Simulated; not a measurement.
**How methods differ on GeH4 (germane)**

GeH4 has 5 atoms, charge 0, and is taken as a singlet. As SMILES, `[GeH4]`. The coordinates come from a PBE0-D4/def2-TZVP relaxation.

```tsv
atom	x (Å)	y (Å)	z (Å)
Ge	0.0001	0.0001	0.0000
H	1.1481	-0.7563	0.6806
H	-1.2388	-0.0300	0.9042
H	-0.3292	-0.6691	-1.3406
H	0.4198	1.4554	-0.2441
```

Each level gives the energy change with the Ge1–H3 bond stretched from 1.534 to 3.835 Å (eV). The values are calculated.

```csv
level,kind,program,value (eV),less FCI/STO-3G,CPU time (all runs)
HF/STO-3G (restricted),Hartree–Fock,unnamed code,10.07,+5.15,0.33 s
PBE/STO-3G (restricted),GGA,unnamed code,6.99,+2.07,2.9 s
r2SCAN/STO-3G (restricted),meta-GGA,unnamed code,7.42,+2.50,6.9 s
B3LYP/STO-3G (restricted),global hybrid,unnamed code,7.61,+2.69,2.2 s
wB97M-V/STO-3G (restricted),range-separated hybrid,unnamed code,8.59,+3.67,26 s
B2PLYP/STO-3G (restricted),double hybrid,unnamed code,6.90,+1.98,2.8 s
RPA@PBE/STO-3G (restricted),RPA,unnamed code,5.83,+0.91,4.7 s
CCSD(T)/STO-3G (restricted),coupled cluster or CI,unnamed code,4.87,-0.05,0.36 s
CCSDTQ/STO-3G (restricted),coupled cluster or CI,unnamed code,4.92,0.00,14 s
FCI/STO-3G,exact in the basis,unnamed code,4.92,0.00,3.2 s
```

FCI/STO-3G is exact within its basis and frozen core, so for wave-function methods in that basis the difference is their error; functionals converge differently with the basis, so for them it is only a difference. Spin-restricted single references rise too steeply as a bond breaks, Hartree–Fock most of all. Perturbation and coupled-cluster corrections on them can overshoot downwards. All-electron rows without a relativistic Hamiltonian named are non-relativistic. The first shape isn't each level's own minimum. The values span 4.87 to 10.07 eV. All rows use very small basis sets, so even the best lies far from the true value. In the correlated wave-function rows the outer d shell of Ge is correlated, in sets not made for it. Times are those of the runs behind each value, whatever else they computed, on shared processors: orders of magnitude only.

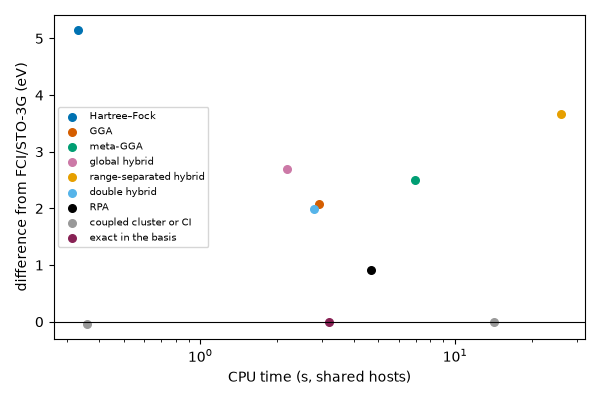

Difference from FCI/STO-3G against processor time, one point a level.

Hardware used for the timed runs behind this: one thread of Arm Neoverse V1. The hosts were shared with other jobs. The program was a development build.
